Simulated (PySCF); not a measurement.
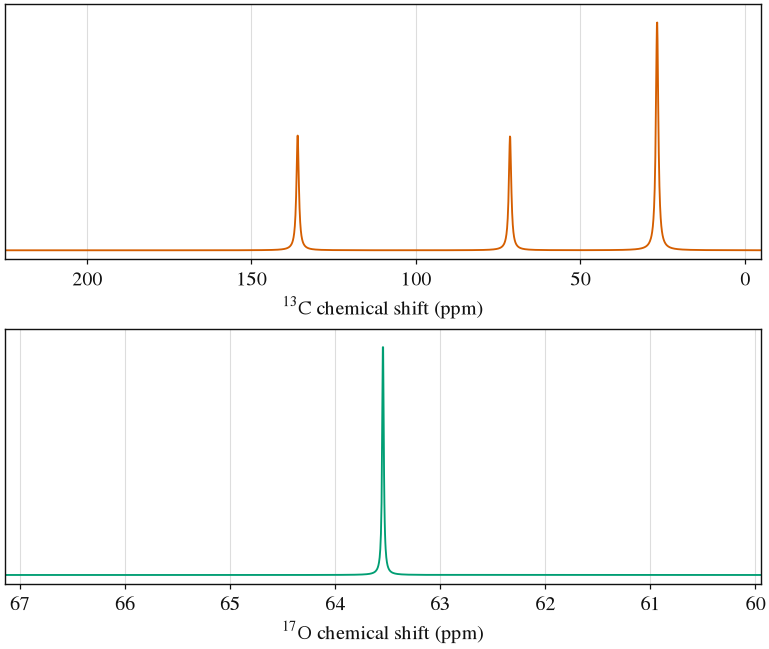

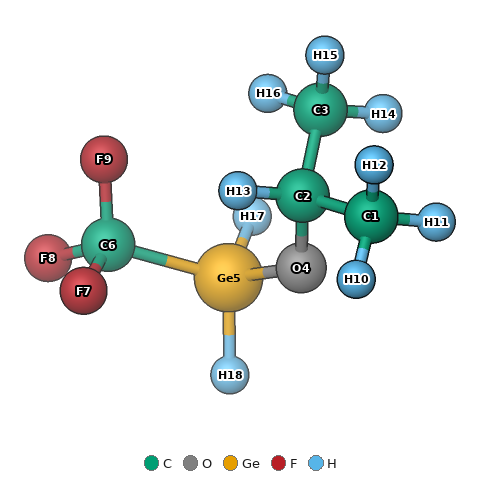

Spectrum and numbered structure of C₄H₉F₃GeO, SMILES CC(C)[O][GeH2][C](F)(F)F, singlet. GIAO shifts, PBE0/pcSseg-1 (IEF-PCM acetonitrile), PySCF 2.14.0, at a PBE0-D3(BJ)/def2-SVP geometry (no frequency check), against TMS for ¹³C and H₂O for ¹⁷O computed at the same level (¹⁷O: a single water molecule, while the usual scale starts at liquid water and gives values some tens of ppm lower). fully decoupled, line heights follow the number of nuclei, widths are arbitrary (no quadrupolar broadening); values of one conformer, averaged over nuclei that symmetry or rotation about single bonds exchange, these motions taken as fast; other conformers aren't averaged in.

**Which ¹³C nuclei are the least shielded, and which the most?**

Least shielded: C6 at 135.9 ppm. Most shielded: C1 and C3 at 26.7 ppm.

**Where does the ¹⁷O line lie?**

At 63.5 ppm (O4).

Note: relativity, spin-orbit coupling included, is left out, which matters for Ge nuclei and their neighbours.

Time and hardware: the PBE0/pcSseg-1 NMR shielding run behind this (18 atoms in its input) needed 2 min on one thread (processor not recorded).
